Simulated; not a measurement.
# CH4FGa: a reaction over two bond lengths

A grid of calculations on CH4FGa, to see where the energy is lowest and how it rises around there.

Method: RKS PBE-D4/def2-SVP; program: unnamed code.

### Step 1. Reference: CH4FGa by itself

Input file input.yaml:

```yaml
crystal:
  periodic: [false, false, false]
  atoms:
    - { symbol: Ga, position_ang: [0.107511, -1.159764, 0.123925] }
    - { symbol: F, position_ang: [-1.237664, -0.916877, -1.515672] }
    - { symbol: H, position_ang: [-1.012316, -2.073283, -1.279433] }
    - { symbol: C, position_ang: [0.488419, 0.758506, 0.615973] }
    - { symbol: H, position_ang: [1.007527, 0.86927, 1.588806] }
    - { symbol: H, position_ang: [1.12025, 1.208426, -0.180384] }
    - { symbol: H, position_ang: [-0.473627, 1.313723, 0.646685] }
basis:
  gaussian: { orbitals: def2-SVP }
hamiltonian:
  xc: pbe
  dispersion: d4
output:
  forces: true
relax:
  f_tol: 0.02
  max_steps: 120
  constraints: [{ distance: [1, 2] }, { distance: [0, 1] }, { distance: [0, 2] }]
  escape_saddle: false
```

Launch:

```sh
$ dft run input.yaml --threads 1 --pin off --max-ram 2560MiB --backend cpu --events-out ev --progress --plain --runs-dir out
```

The log of the run (excerpt; [...] marks lines left out):

```text
Warning: RAYON_NUM_THREADS=1 ignored (pool sized by the plan → 1); use --threads N
[...]
Functional definition: PBE
[...]
893 factors; their error is unknown
[...]
mean field -56174.19070648 eV, -2064.3634322293 hartree, gradient 3.8e-5 eV, S^2 0.000000; 0 other end points of the search recorded, 0 dependent functions left out
[...]
reference -56174.19074044 eV, -2064.3634334770 hartree; 25, 25 occupied and 55, 55 virtual orbitals, 893 factors
relax step   1: F+E_penalty+E_count = -56174.28143695 eV  Δ(F+E_penalty+E_count) = +0.000e0 eV  max|allowed force component| = 1.196e-2 eV/Å  Δτ_max = 0.0000 Å  (27 SCF iters, accepted)
  distance F 1 - H 2 held at 1.201610 Å   reaction = +2.3307e0 eV/Å
  distance Ga 0 - F 1 held at 2.134659 Å   reaction = -5.8876e-1 eV/Å
  distance Ga 0 - H 2 held at 2.014434 Å   reaction = +7.6329e-1 eV/Å
Total energy: -56174.28147090 eV, -2064.3667677601 hartree
Atom 0 at     0.107511    -1.159764     0.123925 Å, force    -0.055920    -0.408570    -0.079695 eV/Å
Atom 1 at    -1.237664    -0.916877    -1.515672 Å, force     0.066906    -2.178748     0.001942 eV/Å
Atom 2 at    -1.012316    -2.073283    -1.279433 Å, force    -0.013137     2.587541     0.075577 eV/Å
Atom 3 at     0.488419     0.758506     0.615973 Å, force    -0.010679    -0.011959    -0.010476 eV/Å
Atom 4 at     1.007527     0.869270     1.588806 Å, force     0.004948     0.004276     0.003418 eV/Å
Atom 5 at     1.120250     1.208426    -0.180384 Å, force     0.002779     0.005553     0.003813 eV/Å
Atom 6 at    -0.473627     1.313723     0.646685 Å, force     0.005103     0.001907     0.005420 eV/Å
Dipole moment:     0.079190     0.016731     0.093069 e Å
```

Run time: 1.8 s. Hardware: 1 thread of Arm Neoverse V1, shared host; peak memory 0.11 GiB.

### Step 2. The grid

- distance F2–H3 (bond that forms): 13 values from 0.819 to 2.619 Å
- distance Ga1–H3 (bond that breaks): 13 values from 1.377 to 3.177 Å

Relaxed at each point: all other coordinates. Energies count from a guessed transition structure relaxed with its forming and breaking bonds held. Points are written as (first, second).

Below, 3 of the grid's runs; all are launched alike.

### Step 3. Point (1.903 Å, 2.633 Å)

Input file input.yaml:

```yaml
crystal:
  periodic: [false, false, false]
  atoms:
    - { symbol: Ga, position_ang: [-0.011557, -0.737906, -0.239827] }
    - { symbol: F, position_ang: [-1.502738, -1.044849, -1.247119] }
    - { symbol: H, position_ang: [-0.938688, -2.841081, -1.524262] }
    - { symbol: C, position_ang: [0.55255, 0.959292, 0.655974] }
    - { symbol: H, position_ang: [0.836905, 0.709218, 1.696165] }
    - { symbol: H, position_ang: [1.408605, 1.347701, 0.069349] }
    - { symbol: H, position_ang: [-0.344975, 1.607626, 0.589624] }
basis:
  gaussian: { orbitals: def2-SVP }
hamiltonian:
  xc: pbe
  dispersion: d4
output:
  forces: true
relax:
  f_tol: 0.02
  max_steps: 50
  escape_saddle: false
  constraints: [{ distance: [1, 2] }, { distance: [0, 2] }]
scf:
  lower_state_search: "off"
```

Launch:

```sh
$ dft run input.yaml --threads 1 --pin off --max-ram 2560MiB --backend cpu --events-out ev --progress --plain --runs-dir out
```

The log of the run (excerpt; [...] marks lines left out):

```text
Warning: RAYON_NUM_THREADS=1 ignored (pool sized by the plan → 1); use --threads N
[...]
[... 1 set-up line as earlier in the session ...]
[...]
893 factors; their error is unknown
[...]
mean field -56172.58206128 eV, -2064.3043156082 hartree, gradient 1.2e-6 eV, S^2 0.000000; 0 other end points of the search recorded, 0 dependent functions left out
[...]
reference -56172.58209793 eV, -2064.3043169554 hartree; 25, 25 occupied and 55, 55 virtual orbitals, 893 factors
relax step   1: F+E_penalty+E_count = -56172.67897915 eV  Δ(F+E_penalty+E_count) = +0.000e0 eV  max|allowed force component| = 2.454e-1 eV/Å  Δτ_max = 0.0000 Å  (23 SCF iters, accepted)
[...]
relax step   3: F+E_penalty+E_count = -56172.70190793 eV  Δ(F+E_penalty+E_count) = -1.359e-3 eV  max|allowed force component| = 4.366e-2 eV/Å  Δτ_max = 0.0221 Å  (23 SCF iters, accepted)
[...]
  distance F 1 - H 2 held at 1.903000 Å   reaction = -9.3322e-1 eV/Å
  distance Ga 0 - H 2 held at 2.633000 Å   reaction = +1.8773e0 eV/Å
Total energy: -56172.70250947 eV, -2064.3087419977 hartree
Atom 0 at     0.040452    -0.806747    -0.228600 Å, force    -0.731077    -1.443136    -0.947008 eV/Å
Atom 1 at    -1.484162    -1.027883    -1.222802 Å, force    -0.247361     0.886414     0.163872 eV/Å
Atom 2 at    -0.987061    -2.833970    -1.557990 Å, force     0.978205     0.561605     0.784613 eV/Å
Atom 3 at     0.546295     0.932859     0.643352 Å, force     0.007326     0.011353     0.012915 eV/Å
Atom 4 at     0.833266     0.767947     1.699745 Å, force    -0.004942    -0.002454    -0.008450 eV/Å
Atom 5 at     1.397112     1.378659     0.090836 Å, force    -0.004373    -0.004723    -0.001911 eV/Å
Atom 6 at    -0.345799     1.589136     0.575364 Å, force     0.002223    -0.009060    -0.004031 eV/Å
Dipole moment:     0.431536     0.413388     0.398371 e Å
Checks for a lower state left out: stability, starts, cluster_reference, orbital_swaps, neighbouring_geometries, increment
```

Run time: 6.2 s. Hardware: 1 thread of Arm Neoverse V1, shared host; peak memory 0.11 GiB.

Energy and force along the way:

```tsv
step	energy from step 1 (eV)	largest force component (eV/Å)
1	0.0000	0.2454
2	-0.0216	0.0755
3	-0.0229	0.0437
4	-0.0235	0.0129
```

Bonds that changed most:

```tsv
bond	before (Å)	after (Å)	change (Å)
Ga1–C4	2.000	2.011	+0.010
Ga1–F2	1.826	1.834	+0.008
C4–H7	1.109	1.110	+0.000
C4–H5	1.107	1.107	+0.000
C4–H6	1.108	1.108	+0.000
```

Energy on the map's scale: 36 kcal/mol.

### Step 4. Point (2.619 Å, 1.569 Å)

Input file input.yaml:

```yaml
crystal:
  periodic: [false, false, false]
  atoms:
    - { symbol: Ga, position_ang: [-0.352889, -0.850124, -0.439484] }
    - { symbol: F, position_ang: [-1.473882, -0.456806, -1.745681] }
    - { symbol: H, position_ang: [-0.306907, -2.418299, -0.461207] }
    - { symbol: C, position_ang: [0.409056, 0.678969, 0.517578] }
    - { symbol: H, position_ang: [0.915919, 0.401597, 1.460975] }
    - { symbol: H, position_ang: [1.164533, 1.204575, -0.101439] }
    - { symbol: H, position_ang: [-0.355728, 1.440087, 0.769158] }
basis:
  gaussian: { orbitals: def2-SVP }
hamiltonian:
  xc: pbe
  dispersion: d4
output:
  forces: true
relax:
  f_tol: 0.02
  max_steps: 50
  escape_saddle: false
  constraints: [{ distance: [1, 2] }, { distance: [0, 2] }]
scf:
  lower_state_search: "off"
```

Launch:

```sh
$ dft run input.yaml --threads 1 --pin off --max-ram 2560MiB --backend cpu --events-out ev --progress --plain --runs-dir out
```

The log of the run (excerpt; [...] marks lines left out):

```text
Warning: RAYON_NUM_THREADS=1 ignored (pool sized by the plan → 1); use --threads N
[...]
[... 1 set-up line as earlier in the session ...]
[...]
893 factors; their error is unknown
[...]
mean field -56176.24946368 eV, -2064.4390901609 hartree, gradient 1.2e-6 eV, S^2 0.000000; 0 other end points of the search recorded, 0 dependent functions left out
[...]
reference -56176.24950163 eV, -2064.4390915553 hartree; 25, 25 occupied and 55, 55 virtual orbitals, 893 factors
relax step   1: F+E_penalty+E_count = -56176.34334083 eV  Δ(F+E_penalty+E_count) = +0.000e0 eV  max|allowed force component| = 2.430e-1 eV/Å  Δτ_max = 0.0000 Å  (16 SCF iters, accepted)
[...]
relax step   3: F+E_penalty+E_count = -56176.35693525 eV  Δ(F+E_penalty+E_count) = -9.176e-4 eV  max|allowed force component| = 4.166e-2 eV/Å  Δτ_max = 0.0095 Å  (20 SCF iters, accepted)
[...]
  distance F 1 - H 2 held at 2.619000 Å   reaction = -4.9617e-1 eV/Å
  distance Ga 0 - H 2 held at 1.568999 Å   reaction = +2.7280e-1 eV/Å
Total energy: -56176.35704030 eV, -2064.4430435285 hartree
Atom 0 at    -0.351362    -0.828681    -0.436329 Å, force     0.006743    -0.275455    -0.002373 eV/Å
Atom 1 at    -1.474645    -0.455522    -1.753549 Å, force    -0.221012     0.367773    -0.246841 eV/Å
Atom 2 at    -0.299166    -2.396780    -0.446291 Å, force     0.212673    -0.097903     0.248480 eV/Å
Atom 3 at     0.419496     0.689632     0.530987 Å, force     0.002464     0.005244     0.000114 eV/Å
Atom 4 at     0.921130     0.378721     1.467051 Å, force    -0.001053     0.000184    -0.002035 eV/Å
Atom 5 at     1.162626     1.189224    -0.123982 Å, force    -0.001195     0.000746     0.001943 eV/Å
Atom 6 at    -0.377978     1.423405     0.762014 Å, force     0.001379    -0.000589     0.000712 eV/Å
Dipole moment:     0.357872     0.102060     0.421969 e Å
Checks for a lower state left out: stability, starts, cluster_reference, orbital_swaps, neighbouring_geometries, increment
```

Run time: 5.8 s. Hardware: 1 thread of Arm Neoverse V1, shared host; peak memory 0.11 GiB.

Energy on the map's scale: −48 kcal/mol.

### Step 5. The run at (2.075 Å, 2.134 Å)

Input file input.yaml:

```yaml
crystal:
  periodic: [false, false, false]
  atoms:
    - { symbol: Ga, position_ang: [-0.220575, -0.685038, -0.352473] }
    - { symbol: F, position_ang: [-1.684579, -0.917032, -1.331271] }
    - { symbol: H, position_ang: [-0.518755, -2.627298, -1.184742] }
    - { symbol: C, position_ang: [0.516979, 0.864732, 0.605317] }
    - { symbol: H, position_ang: [0.818621, 0.535416, 1.618098] }
    - { symbol: H, position_ang: [1.388812, 1.217022, 0.019285] }
    - { symbol: H, position_ang: [-0.3004, 1.612199, 0.625687] }
basis:
  gaussian: { orbitals: def2-SVP }
hamiltonian:
  xc: pbe
  dispersion: d4
output:
  forces: true
relax:
  f_tol: 0.02
  max_steps: 50
  escape_saddle: false
  constraints: [{ distance: [1, 2] }, { distance: [0, 2] }]
scf:
  lower_state_search: "off"
```

Launch:

```sh
$ dft run input.yaml --threads 1 --pin off --max-ram 2560MiB --backend cpu --events-out ev --progress --plain --runs-dir out
```

The log of the run (excerpt; [...] marks lines left out):

```text
Warning: RAYON_NUM_THREADS=1 ignored (pool sized by the plan → 1); use --threads N
[...]
[... 1 set-up line as earlier in the session ...]
[...]
893 factors; their error is unknown
[...]
mean field -56174.12114297 eV, -2064.3608758172 hartree, gradient 1.8e-6 eV, S^2 0.000000; 0 other end points of the search recorded, 0 dependent functions left out
[...]
reference -56174.12117979 eV, -2064.3608771703 hartree; 25, 25 occupied and 55, 55 virtual orbitals, 893 factors
relax step   1: F+E_penalty+E_count = -56174.21931148 eV  Δ(F+E_penalty+E_count) = +0.000e0 eV  max|allowed force component| = 2.023e-1 eV/Å  Δτ_max = 0.0000 Å  (17 SCF iters, accepted)
[...]
relax step   3: F+E_penalty+E_count = -56174.23691491 eV  Δ(F+E_penalty+E_count) = -5.305e-4 eV  max|allowed force component| = 3.292e-2 eV/Å  Δτ_max = 0.0096 Å  (22 SCF iters, accepted)
[...]
  distance F 1 - H 2 held at 2.075000 Å   reaction = -1.7578e0 eV/Å
  distance Ga 0 - H 2 held at 2.134000 Å   reaction = +3.1043e0 eV/Å
Total energy: -56174.23705417 eV, -2064.3651354752 hartree
Atom 0 at    -0.197810    -0.727095    -0.352168 Å, force    -0.509350    -2.794566    -1.247872 eV/Å
Atom 1 at    -1.677974    -0.912063    -1.325356 Å, force    -0.958389     1.471557    -0.098227 eV/Å
Atom 2 at    -0.548817    -2.649132    -1.210376 Å, force     1.467385     1.325882     1.346457 eV/Å
Atom 3 at     0.506928     0.852179     0.594855 Å, force     0.006286     0.000671     0.005123 eV/Å
Atom 4 at     0.820917     0.571012     1.618284 Å, force    -0.001225     0.000043    -0.002278 eV/Å
Atom 5 at     1.383700     1.241080     0.040292 Å, force    -0.001812    -0.001456    -0.000605 eV/Å
Atom 6 at    -0.286842     1.624019     0.634369 Å, force    -0.002896    -0.002130    -0.002598 eV/Å
Dipole moment:     0.477171     0.501387     0.457547 e Å
Checks for a lower state left out: stability, starts, cluster_reference, orbital_swaps, neighbouring_geometries, increment
```

It took 6 s on 1 thread of Arm Neoverse V1, shared host; peak memory 0.11 GiB.

Step by step:

```tsv
step	energy from step 1 (eV)	largest force component (eV/Å)
1	0.0000	0.2023
2	-0.0171	0.0613
3	-0.0176	0.0329
4	-0.0177	0.0063
```

Bonds that changed most:

```tsv
bond	before (Å)	after (Å)	change (Å)
Ga1–C4	1.965	1.972	+0.006
Ga1–F2	1.776	1.781	+0.005
C4–H7	1.108	1.108	+0.000
C4–H6	1.108	1.108	-0.000
C4–H5	1.107	1.107	-0.000
```

That is 1.0 kcal/mol from the zero.

### Step 6. Energy over the grid

169 points were computed. Energies in kcal/mol, from a guessed transition structure relaxed with its forming and breaking bonds held:

| distance Ga1–H3 (bond that breaks) (Å) ↓, distance F2–H3 (bond that forms) (Å) → | 0.819 | 0.900 | 1.011 | 1.137 | 1.275 | 1.422 | 1.576 | 1.737 | 1.903 | 2.075 | 2.252 | 2.433 | 2.619 |
| --- | --- | --- | --- | --- | --- | --- | --- | --- | --- | --- | --- | --- | --- |
| 3.177 | 1 | −10 | −8 | 4 | 21 | 27 | 34 | 39 | 40 | 38 | 36 | 35 | 41 |
| 2.991 | 0 | −11 | −9 | 3 | 20 | 35 | 34 | 36 | 37 | 36 | 42 | 38 | 35 |
| 2.810 | 0 | −11 | −10 | 2 | 18 | 33 | 41 | 43 | 43 | 40 | 35 | 31 | 26 |
| 2.633 | 0 | −12 | −11 | 1 | 16 | 29 | 37 | 39 | 36 | 32 | 27 | 21 | 17 |
| 2.461 | 0 | −12 | −11 | −1 | 13 | 25 | 31 | 31 | 28 | 23 | 17 | 11 | 6 |
| 2.295 | 0 | −12 | −12 | −3 | 9 | 19 | 24 | 23 | 19 | 12 | 6 | 0 | −5 |
| 2.134 | 2 | −11 | −12 | −5 | 6 | 14 | 16 | 14 | 8 | 1 | −6 | −12 | −17 |
| 1.980 | 4 | −9 | −12 | −6 | 3 | 8 | 8 | 4 | −3 | −10 | −17 | −23 | −28 |
| 1.833 | 9 | −5 | −10 | −6 | 0 | 3 | 1 | −5 | −12 | −20 | −27 | −33 | −38 |
| 1.695 | 16 | 0 | −6 | −4 | −1 | −1 | −5 | −12 | −20 | −28 | −35 | −41 | −45 |
| 1.569 | 26 | 9 | 1 | 0 | 0 | −2 | −8 | −16 | −25 | −33 | −39 | −45 | −48 |
| 1.458 | 40 | 22 | 11 | 8 | 5 | 1 | −6 | −15 | −24 | −32 | −39 | −44 | −46 |
| 1.377 | 55 | 35 | 23 | 17 | 12 | 6 | −2 | −11 | −21 | −29 | −35 | −39 | −41 |

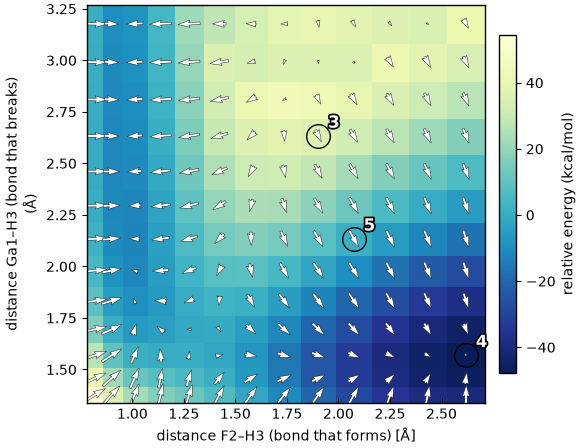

The map; numbers mark the steps of this session that print a point's run. The picture shows one coloured cell a grid point, arrows along the force (downhill), longer where it is stronger.

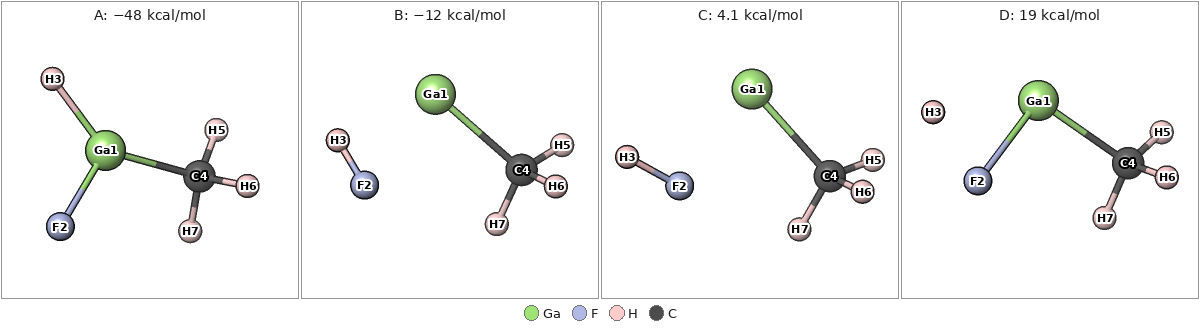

Structures on the grid, at one scale: A at (2.619 Å, 1.569 Å); B at (0.900 Å, 2.461 Å); C at (1.137 Å, 3.177 Å); D at (1.422 Å, 2.295 Å).

On the same grid, dipole moment (D):

```csv
"distance Ga1–H3 (bond that breaks) (Å) ↓, distance F2–H3 (bond that forms) (Å) →",0.819,0.900,1.011,1.137,1.275,1.422,1.576,1.737,1.903,2.075,2.252,2.433,2.619
3.177,1.93,2.05,2.24,2.32,2.02,1.20,1.58,2.03,2.09,2.25,2.41,2.51,5.01
2.991,1.74,1.83,1.95,1.90,1.51,0.77,1.52,1.91,2.20,2.40,4.51,4.82,4.98
2.810,1.41,1.50,1.52,1.38,1.00,0.49,0.97,2.40,3.29,4.09,4.55,4.79,4.88
2.633,1.03,1.06,1.00,0.86,0.65,0.47,1.23,2.39,3.45,4.16,4.53,4.69,4.71
2.461,0.60,0.60,0.58,0.59,0.59,0.77,1.56,2.64,3.58,4.16,4.43,4.51,4.47
2.295,0.31,0.43,0.64,0.78,0.87,1.13,1.90,2.87,3.66,4.10,4.27,4.29,4.17
2.134,0.49,0.69,1.00,1.20,1.23,1.48,2.22,3.06,3.68,3.99,4.06,4.01,3.84
1.980,0.76,0.97,1.35,1.49,1.46,1.82,2.46,3.19,3.64,3.82,3.83,3.72,3.51
1.833,0.80,1.06,1.46,1.64,1.73,2.11,2.69,3.24,3.55,3.63,3.58,3.43,3.19
1.695,0.84,1.14,1.54,1.79,1.97,2.34,2.84,3.24,3.45,3.47,3.36,3.17,2.92
1.569,0.83,1.14,1.57,1.88,2.13,2.51,2.94,3.23,3.35,3.31,3.18,2.97,2.70
1.458,0.77,1.08,1.55,1.92,2.25,2.62,2.98,3.20,3.25,3.18,3.03,2.81,2.56
1.377,0.70,1.01,1.50,1.95,2.32,2.68,3.00,3.17,3.19,3.10,2.93,2.72,2.48
```

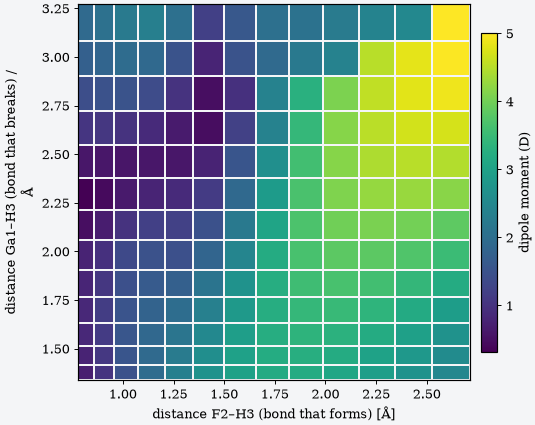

The dipole moment over the grid. In the figure: one coloured cell a grid point.

### Step 7. Results

```
               quantity                                                                               value
           lowest point                                                    (2.619 Å, 1.569 Å), −48 kcal/mol
 highest computed point                                   (0.819 Å, 1.377 Å), 102 kcal/mol above the lowest
      dipole moment (D)  0.31 at (0.819 Å, 2.295 Å) to 5.01 at (2.619 Å, 3.177 Å); 2.70 at the lowest point
time for the whole task                                                     21 min on 1 thread, shared host
```

In words: The lowest computed point is at (2.619 Å, 1.569 Å), −48 kcal/mol from a guessed transition structure relaxed with its forming and breaking bonds held. It lies at the edge of the scanned range, so the true minimum may lie outside. The highest computed point, (0.819 Å, 1.377 Å), lies 102 kcal/mol above the lowest. Between some neighbouring points the energy changes steeply; a change of electronic state there was not ruled out. The reference is spin-restricted, so regions with a bond pulled apart lie too high.
